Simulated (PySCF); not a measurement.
# Energy and gradient calculation of Si$_{2}$NH$_{3}$Cl$_{2}$F$_{2}$

Si$_{2}$NH$_{3}$Cl$_{2}$F$_{2}$, SMILES F[Si](F)(Cl)N[SiH2]Cl, computed with HF/3-21G, RHF (PySCF 2.14.0).

The geometry comes from this level: PBE0-D4/def2-TZVP. Figures and captions count atoms from 1; the log counts them from 0 in places.

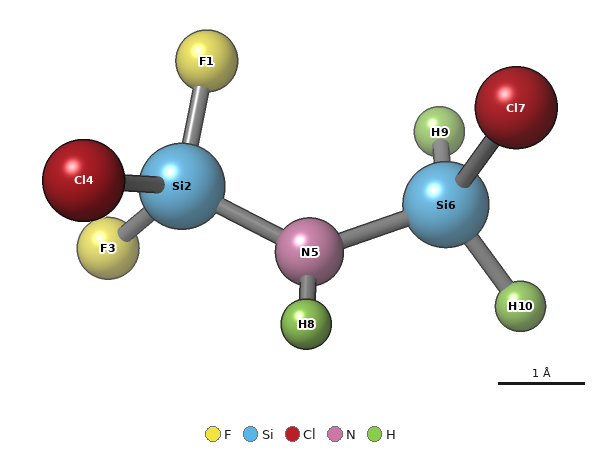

Figure 1. The input geometry (ball-and-stick view, seen at a tilt; atoms are numbered from 1 in the order of the input). Bond lengths as drawn: Cl–Si 2.02 to 2.05 Å, F–Si 1.58 Å, H–N 1.01 Å, H–Si 1.47 to 1.48 Å and N–Si 1.69 to 1.73 Å.

Input file (job.py)
```python
from pyscf import gto

mol = gto.M(
    atom='''
F   -1.134900  -0.528400   1.702300
Si  -0.482400  -1.346900   0.524300
F   -1.647500  -2.140100  -0.183400
Cl   0.794400  -2.728900   1.257800
N    0.277300  -0.252200  -0.514600
Si   0.229800   1.472400  -0.493900
Cl   1.700400   2.270400   0.695800
H    0.936300  -0.656700  -1.166800
H   -1.071100   1.904400   0.049100
H    0.480700   1.955100  -1.867700
''',
    basis='3-21g',
    verbose=4,
    max_memory=1860,
    charge=0,
)

myscf = mol.RHF()
myscf.conv_tol = 1e-10
myscf.kernel()
if not myscf.converged:
    myscf = myscf.newton().run(myscf.mo_coeff, myscf.mo_occ)

e_tot = myscf.e_tot
print('E = %.10f Eh' % e_tot)
grad = myscf.nuc_grad_method().kernel()
myscf.analyze()
```

Command:
```bash
OMP_NUM_THREADS=1 python job.py
```

Output
```
PySCF version 2.14.0

[INPUT] num. atoms = 10
[INPUT] num. electrons = 90
[INPUT] charge = 0
[INPUT] spin (= nelec alpha-beta = 2S) = 0
[INPUT] symmetry False subgroup None
[INPUT] Mole.unit = angstrom
[INPUT] Symbol           X                Y                Z      unit          X                Y                Z       unit  Magmom
[INPUT]  1 F     -1.134900000000  -0.528400000000   1.702300000000 AA   -2.144650178769  -0.998531284220   3.216880781847 Bohr   0.0
[INPUT]  2 Si    -0.482400000000  -1.346900000000   0.524300000000 AA   -0.911603882490  -2.545272117177   0.990783407109 Bohr   0.0
[INPUT]  3 F     -1.647500000000  -2.140100000000  -0.183400000000 AA   -3.113323790221  -4.044202879182  -0.346575771245 Bohr   0.0
[INPUT]  4 Cl     0.794400000000  -2.728900000000   1.257800000000 AA    1.501198433354  -5.156873621326   2.376897519478 Bohr   0.0
[INPUT]  5 N      0.277300000000  -0.252200000000  -0.514600000000 AA    0.524021054342  -0.476588928615  -0.972453063701 Bohr   0.0
[INPUT]  6 Si     0.229800000000   1.472400000000  -0.493900000000 AA    0.434259063425   2.782432745810  -0.933335732923 Bohr   0.0
[INPUT]  7 Cl     1.700400000000   2.270400000000   0.695800000000 AA    3.213290302210   4.290434193213   1.314871437472 Bohr   0.0
[INPUT]  8 H      0.936300000000  -0.656700000000  -1.166800000000 AA    1.769350570430  -1.240983146002  -2.204932442143 Bohr   0.0
[INPUT]  9 H     -1.071100000000   1.904400000000   0.049100000000 AA   -2.024085652022   3.598794431622   0.092785552716 Bohr   0.0
[INPUT] 10 H      0.480700000000   1.955100000000  -1.867700000000 AA    0.908391348078   3.694603546137  -3.529441482850 Bohr   0.0

nuclear repulsion = 648.391851324108
number of shells = 49
number of NR pGTOs = 162
number of NR cGTOs = 85
basis = 3-21g
ecp = {}

******** <class 'pyscf.scf.hf.RHF'> ********
method = RHF
initial guess = minao
damping factor = 0
level_shift factor = 0
DIIS = <class 'pyscf.scf.diis.CDIIS'>
diis_start_cycle = 1
diis_space = 8
diis_damp = 0
SCF conv_tol = 1e-10
SCF conv_tol_grad = None
SCF max_cycles = 50
direct_scf = True
direct_scf_tol = 1e-13
Set gradient conv threshold to 1e-05
Initial guess from minao.
init E= -1743.18297245824
  HOMO = -0.337501277975511  LUMO = 0.0614630835691057  gap/eV = 10.85637
cycle= 1 E= -1743.27459589865  delta_E= -0.0916  |g|= 0.653  |ddm|= 2.93
  HOMO = -0.448682068569275  LUMO = 0.105437032353958  gap/eV = 15.07835
cycle= 2 E= -1743.36280662559  delta_E= -0.0882  |g|= 0.313  |ddm|= 1.02
  HOMO = -0.46472770077497  LUMO = 0.129170777763791  gap/eV = 16.16080
cycle= 3 E= -1743.37720084892  delta_E= -0.0144  |g|= 0.0426  |ddm|= 0.242
  HOMO = -0.463388553789378  LUMO = 0.136356169230017  gap/eV = 16.31989
cycle= 4 E= -1743.37775135292  delta_E= -0.000551  |g|= 0.0108  |ddm|= 0.0631
  HOMO = -0.462409190815501  LUMO = 0.136503687768215  gap/eV = 16.29725
cycle= 5 E= -1743.37779450677  delta_E= -4.32e-05  |g|= 0.00296  |ddm|= 0.0185
  HOMO = -0.462863590132599  LUMO = 0.136204173747859  gap/eV = 16.30146
cycle= 6 E= -1743.37779819418  delta_E= -3.69e-06  |g|= 0.000878  |ddm|= 0.00538
  HOMO = -0.46286797990613  LUMO = 0.136307524255959  gap/eV = 16.30440
cycle= 7 E= -1743.37779855843  delta_E= -3.64e-07  |g|= 0.00028  |ddm|= 0.00178
  HOMO = -0.462837293689875  LUMO = 0.13631629744995  gap/eV = 16.30380
cycle= 8 E= -1743.37779859357  delta_E= -3.51e-08  |g|= 5.21e-05  |ddm|= 0.000571
  HOMO = -0.462843854308679  LUMO = 0.136316931394305  gap/eV = 16.30400
cycle= 9 E= -1743.37779859521  delta_E= -1.64e-09  |g|= 8.62e-06  |ddm|= 0.000137
  HOMO = -0.462842455678306  LUMO = 0.136317512989137  gap/eV = 16.30397
cycle= 10 E= -1743.37779859525  delta_E= -4.14e-11  |g|= 2.18e-06  |ddm|= 2.16e-05
  HOMO = -0.462842979007138  LUMO = 0.136317255864338  gap/eV = 16.30398
```

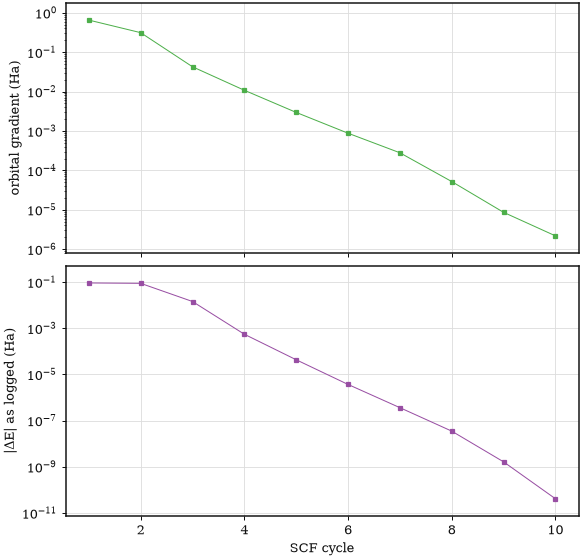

Figure 2. Convergence of the self-consistent field: orbital gradient and size of the energy change against the SCF cycle. The residual falls at every step.

```
Extra cycle  E= -1743.37779859524  delta_E= 3.18e-12  |g|= 9.06e-07  |ddm|= 4.23e-06
converged SCF energy = -1743.37779859524
E = -1743.3777985952 Eh

******** <class 'pyscf.grad.rhf.Gradients'> for <class 'pyscf.scf.hf.RHF'> ********
unit = Eh/Bohr
--------------- RHF gradients ---------------
         x                y                z
0 F     0.0125415694    -0.0154660678    -0.0204120679
1 Si    -0.0005421150    -0.0184655125     0.0199494084
2 F     0.0229565066     0.0133629259     0.0104031555
3 Cl    -0.0272435712     0.0281549825    -0.0147949260
4 N    -0.0142503935     0.0103752826     0.0039950806
5 Si     0.0384123374     0.0016187745     0.0285625927
6 Cl    -0.0319991872    -0.0172423644    -0.0264590069
7 H     0.0028423050    -0.0019623257     0.0000056165
8 H    -0.0027037891    -0.0006795903     0.0009498965
9 H    -0.0000136625     0.0003038952    -0.0021997494
----------------------------------------------
**** SCF Summaries ****
Total Energy =                       -1743.377798595243576
Nuclear Repulsion Energy =             648.391851324108075
One-electron Energy =                -3707.962582600790483
Two-electron Energy =                 1316.192932681438606
Two-electron Coulomb Energy =         1440.101809878879521
DFT Exchange-Correlation Energy =     -123.908877197440916
HOMO-LUMO gap [eV] =                    16.303980438921592
**** MO energy ****
MO #1   energy= -104.133218706106  occ= 2
MO #2   energy= -104.107249832418  occ= 2
MO #3   energy= -68.5047028266221  occ= 2
MO #4   energy= -68.3999165586265  occ= 2
MO #5   energy= -26.198563562988   occ= 2
MO #6   energy= -26.1961507182141  occ= 2
MO #7   energy= -15.528065187772   occ= 2
MO #8   energy= -10.5310682991572  occ= 2
MO #9   energy= -10.5038085425337  occ= 2
MO #10  energy= -7.99422551497971  occ= 2
MO #11  energy= -7.98987095757122  occ= 2
MO #12  energy= -7.98976466419048  occ= 2
MO #13  energy= -7.96699329794781  occ= 2
MO #14  energy= -7.96297646234787  occ= 2
MO #15  energy= -7.9628954824399   occ= 2
MO #16  energy= -6.29464604556029  occ= 2
MO #17  energy= -6.20491062772451  occ= 2
MO #18  energy= -4.39352147892435  occ= 2
MO #19  energy= -4.39190019737711  occ= 2
MO #20  energy= -4.39085353001826  occ= 2
MO #21  energy= -4.30182048618724  occ= 2
MO #22  energy= -4.30032626537634  occ= 2
MO #23  energy= -4.29969783271182  occ= 2
MO #24  energy= -1.64100081573052  occ= 2
MO #25  energy= -1.61597966497663  occ= 2
MO #26  energy= -1.21287716679173  occ= 2
MO #27  energy= -1.15301040839588  occ= 2
MO #28  energy= -1.1205719898226   occ= 2
MO #29  energy= -0.819060303410585 occ= 2
MO #30  energy= -0.778473980752007 occ= 2
MO #31  energy= -0.738819834197464 occ= 2
MO #32  energy= -0.72510704333797  occ= 2
MO #33  energy= -0.712207567784283 occ= 2
MO #34  energy= -0.673731661250752 occ= 2
MO #35  energy= -0.663101087643319 occ= 2
MO #36  energy= -0.658159058620059 occ= 2
MO #37  energy= -0.621178686918965 occ= 2
MO #38  energy= -0.572277707804809 occ= 2
MO #39  energy= -0.556833130771924 occ= 2
MO #40  energy= -0.549617723061739 occ= 2
MO #41  energy= -0.511830949292766 occ= 2
MO #42  energy= -0.510091676150261 occ= 2
MO #43  energy= -0.477782889640668 occ= 2
MO #44  energy= -0.46665541833807  occ= 2
MO #45  energy= -0.462842979007138 occ= 2
MO #46  energy= 0.136317255864338  occ= 0
MO #47  energy= 0.142783836876751  occ= 0
MO #48  energy= 0.186063372824425  occ= 0
MO #49  energy= 0.211224957938854  occ= 0
MO #50  energy= 0.229512947814884  occ= 0
MO #51  energy= 0.247143713858856  occ= 0
MO #52  energy= 0.248487383685939  occ= 0
MO #53  energy= 0.276263024430357  occ= 0
MO #54  energy= 0.313204976986222  occ= 0
MO #55  energy= 0.402493160741304  occ= 0
MO #56  energy= 0.425169570790503  occ= 0
MO #57  energy= 0.466523383123286  occ= 0
MO #58  energy= 0.486378452692382  occ= 0
MO #59  energy= 0.53889238474072   occ= 0
MO #60  energy= 0.562842374125943  occ= 0
MO #61  energy= 0.604904244205414  occ= 0
MO #62  energy= 0.630984435785252  occ= 0
MO #63  energy= 0.760273592337218  occ= 0
MO #64  energy= 0.778315775379737  occ= 0
MO #65  energy= 0.816225088188198  occ= 0
MO #66  energy= 0.825888216912205  occ= 0
MO #67  energy= 0.84193407260801   occ= 0
MO #68  energy= 0.870397635513532  occ= 0
MO #69  energy= 0.98472745374362   occ= 0
MO #70  energy= 1.01387096226215   occ= 0
MO #71  energy= 1.28402433444023   occ= 0
MO #72  energy= 1.29781017583104   occ= 0
MO #73  energy= 1.35910865238211   occ= 0
MO #74  energy= 1.44101034004354   occ= 0
MO #75  energy= 1.58450851199388   occ= 0
MO #76  energy= 1.65379604250872   occ= 0
MO #77  energy= 2.20415673644429   occ= 0
MO #78  energy= 2.26014341940514   occ= 0
MO #79  energy= 2.27191763548174   occ= 0
MO #80  energy= 2.37103314122004   occ= 0
MO #81  energy= 2.39969461728316   occ= 0
MO #82  energy= 2.42744417609563   occ= 0
MO #83  energy= 2.64433886128968   occ= 0
MO #84  energy= 3.68398080415118   occ= 0
MO #85  energy= 3.97673137672823   occ= 0
 ** Mulliken pop on meta-lowdin orthogonal AOs  **
 ** Mulliken pop  **
pop of  0 F 1s            1.99987
pop of  0 F 2s            1.83633
pop of  0 F 3s            0.00292
pop of  0 F 2px           1.90090
pop of  0 F 2py           1.87916
pop of  0 F 2pz           1.84403
pop of  0 F 3px           0.00120
pop of  0 F 3py           0.00123
pop of  0 F 3pz           0.00146
pop of  1 Si 1s           1.99998
pop of  1 Si 2s           1.99970
pop of  1 Si 3s           0.77109
pop of  1 Si 4s           0.02020
pop of  1 Si 2px          1.99976
pop of  1 Si 2py          1.99970
pop of  1 Si 2pz          1.99976
pop of  1 Si 3px          0.54233
pop of  1 Si 3py          0.55410
pop of  1 Si 3pz          0.52327
pop of  1 Si 4px          0.02785
pop of  1 Si 4py          0.02836
pop of  1 Si 4pz          0.02503
pop of  2 F 1s            1.99987
pop of  2 F 2s            1.83921
pop of  2 F 3s            0.00334
pop of  2 F 2px           1.84039
pop of  2 F 2py           1.88987
pop of  2 F 2pz           1.89117
pop of  2 F 3px           0.00179
pop of  2 F 3py           0.00125
pop of  2 F 3pz           0.00104
pop of  3 Cl 1s           1.99999
pop of  3 Cl 2s           1.99967
pop of  3 Cl 3s           1.85614
pop of  3 Cl 4s           0.00456
pop of  3 Cl 2px          1.99991
pop of  3 Cl 2py          1.99990
pop of  3 Cl 2pz          1.99993
pop of  3 Cl 3px          1.78324
pop of  3 Cl 3py          1.76009
pop of  3 Cl 3pz          1.88425
pop of  3 Cl 4px          0.00114
pop of  3 Cl 4py          0.00147
pop of  3 Cl 4pz          0.00122
pop of  4 N 1s            1.99975
pop of  4 N 2s            1.34680
pop of  4 N 3s            0.00383
pop of  4 N 2px           1.56168
pop of  4 N 2py           1.39932
pop of  4 N 2pz           1.51872
pop of  4 N 3px           0.01114
pop of  4 N 3py           0.00804
pop of  4 N 3pz           0.01045
pop of  5 Si 1s           1.99999
pop of  5 Si 2s           1.99981
pop of  5 Si 3s           0.98614
pop of  5 Si 4s           0.00752
pop of  5 Si 2px          1.99979
pop of  5 Si 2py          1.99970
pop of  5 Si 2pz          1.99980
pop of  5 Si 3px          0.73237
pop of  5 Si 3py          0.57762
pop of  5 Si 3pz          0.78055
pop of  5 Si 4px          0.02193
pop of  5 Si 4py          0.01351
pop of  5 Si 4pz          0.02115
pop of  6 Cl 1s           1.99999
pop of  6 Cl 2s           1.99968
pop of  6 Cl 3s           1.86495
pop of  6 Cl 4s           0.00347
pop of  6 Cl 2px          1.99990
pop of  6 Cl 2py          1.99993
pop of  6 Cl 2pz          1.99992
pop of  6 Cl 3px          1.75567
pop of  6 Cl 3py          1.88093
pop of  6 Cl 3pz          1.82514
pop of  6 Cl 4px          0.00181
pop of  6 Cl 4py          0.00101
pop of  6 Cl 4pz          0.00184
pop of  7 H 1s            0.74109
pop of  7 H 2s            0.01027
pop of  8 H 1s            1.09278
pop of  8 H 2s            0.00248
pop of  9 H 1s            1.09951
pop of  9 H 2s            0.00236
 ** Mulliken atomic charges  **
charge of    0F =     -0.46711
charge of    1Si =      1.50886
charge of    2F =     -0.46793
charge of    3Cl =     -0.29150
charge of    4N =     -0.85973
charge of    5Si =      0.86013
charge of    6Cl =     -0.33424
charge of    7H =      0.24865
charge of    8H =     -0.09526
charge of    9H =     -0.10186
Dipole moment(X, Y, Z, Debye): -0.43444,  0.47943, -3.46399
```

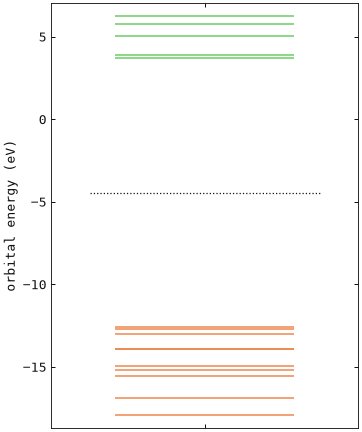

Figure 3. Orbital energies near the frontier; the dotted line parts filled from empty levels, and levels within 0.02 eV of each other stand side by side. Highest filled −12.59 eV, lowest empty 3.71 eV, 16.30 eV apart.

Key numbers

| quantity | value |
| --- | --- |
| outcome | converged |
| total energy | −1743.377799 hartree |
| basis functions | 85 |
| largest force | 2.463 eV/Å |
| HOMO | −12.59 eV |
| LUMO | 3.71 eV |
| dipole moment | 3.52 D |
| hardware | 1 thread of Intel Xeon @ 2.50GHz (Skylake/Cascade Lake), 189 GiB of memory available, shared host |
| wall time | 14 s |
| peak memory | 0.17 GiB |
